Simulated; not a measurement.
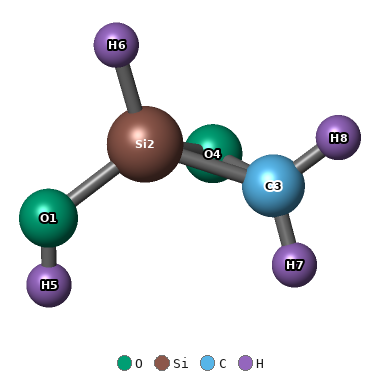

The system is CH₄O₂Si (SMILES O[SiH]1CO1) with the probe Ag+; the picture shows it without the atoms that are moved over the map. The probe is moved over the plane through the molecule's long axis and the normal of its main plane. Coordinates scanned: (1) x of the probe's Ag atom; (2) z of the probe's Ag atom. Nothing is relaxed (molecule and probe rigid). The grid has 19 × 19 points. At 74 points there is no value (left out of the scan, as a rule where atoms come close). Energies are in kJ/mol, from the lowest grid point. The calculation used an electronic-structure code, RHF/def2-SVP.

Range: x of the probe's Ag atom from −5.4 to 5.4 Å; z of the probe's Ag atom from −5.4 to 5.4 Å.

What landscape does the calculation give?

Answer. The lowest grid point is at x of the probe's Ag atom = 4.2 Å, z of the probe's Ag atom = 0.6 Å [nearest 1 O at 2.57 Å]. The highest grid point, x of the probe's Ag atom = −0.6 Å, z of the probe's Ag atom = −1.8 Å [nearest 1 H at 1.41 Å], lies 599 kJ/mol above the lowest.

| z of the probe's Ag atom ↓, x of the probe's Ag atom → | −5.4 | −4.2 | −3.0 | −1.8 | −0.6 | 0.6 | 1.8 | 3.0 | 4.2 | 5.4 |
| --- | --- | --- | --- | --- | --- | --- | --- | --- | --- | --- |
| 5.4 | 65 | 65 | 65 | 66 | 65 | 64 | 64 | 65 | 66 | 66 |
| 4.2 | 63 | 63 | 62 | 61 | 55 | 50 | 51 | 58 | 62 | 64 |
| 3.0 | 60 | 56 | 51 | 50 | 113 | – | 108 | 42 | 52 | 59 |
| 1.8 | 55 | 43 | 49 | 226 | – | – | – | 25 | 29 | 51 |
| 0.6 | 50 | 29 | – | – | – | – | – | – | 0 | 45 |
| −0.6 | 48 | 23 | 183 | – | – | – | – | – | 21 | 51 |
| −1.8 | 51 | 33 | 20 | – | 599 | – | – | – | 64 | 66 |
| −3.0 | 57 | 49 | 36 | 37 | 58 | 105 | 159 | 116 | 85 | 76 |
| −4.2 | 61 | 59 | 57 | 60 | 72 | 89 | 100 | 95 | 85 | 78 |
| −5.4 | 64 | 64 | 65 | 68 | 74 | 81 | 85 | 85 | 81 | 77 |

The table holds every second grid line.

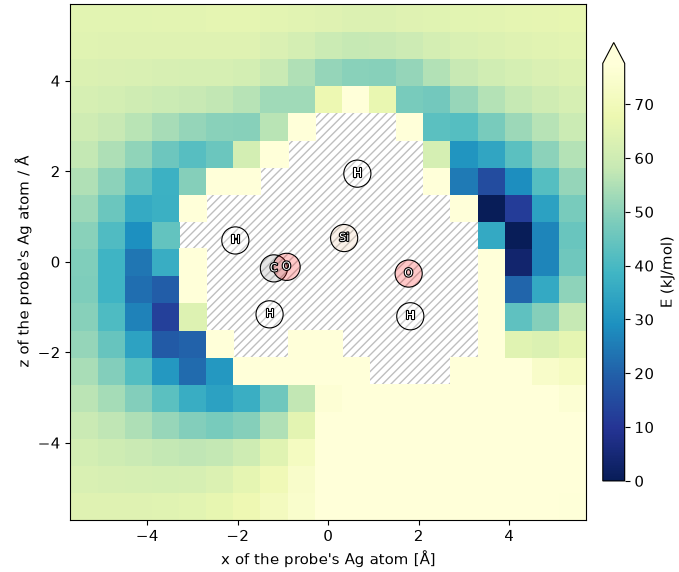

The picture shows one coloured cell a grid point, labelled circles for the molecule's atoms, projected on the plane, one colour for all values above the top of the scale, hatched blanks where no value was computed.

Each point was launched as `dft run input.yaml --threads 1 --pin off --max-ram 2560MiB --backend cpu --events-out ev --progress --plain --runs-dir out`. Time for the 287 points that were run: 13 min on 1 thread of Arm Neoverse V2, with other jobs on the host.
